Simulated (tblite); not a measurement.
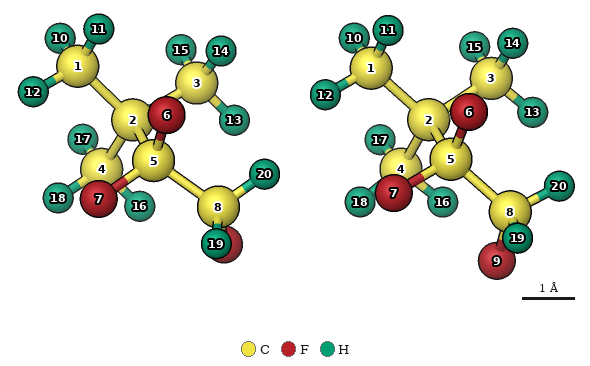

Two geometries of C6H11F3, drawn at one scale. One is the start of a relaxation, the other its converged end. A ball-and-stick model, seen from a free direction.

These are results of GFN2-xTB geometry optimisation, gas phase (tblite 0.8.0), not measurements. 

> Which geometry has the lower energy?

The left one is the relaxed one. The energy falls by 9.26 kJ/mol in 76 geometry steps. F9 moves most after the best rigid fit: 0.57 Å. Largest moves by element: F 0.57 Å, H 0.43 Å, C 0.11 Å. Near-neighbour distances that change, for instance: C1–H10 1.110 → 1.087 Å, C2–C3 1.551 → 1.530 Å, C4–H16 1.104 → 1.085 Å, C8–F9 1.350 → 1.363 Å. Bond angles that change, for instance: F6–C5–C8 107.7° → 104.4°, H19–C8–H20 107.6° → 110.3°, C5–C8–H20 111.3° → 108.9°.

The GFN2-xTB geometry optimisation behind this (20 atoms in its input) needed 0.8 s of wall time on one thread of Arm Neoverse N1, with a peak memory of 0.18 GiB. The host was shared, so the time is rough.
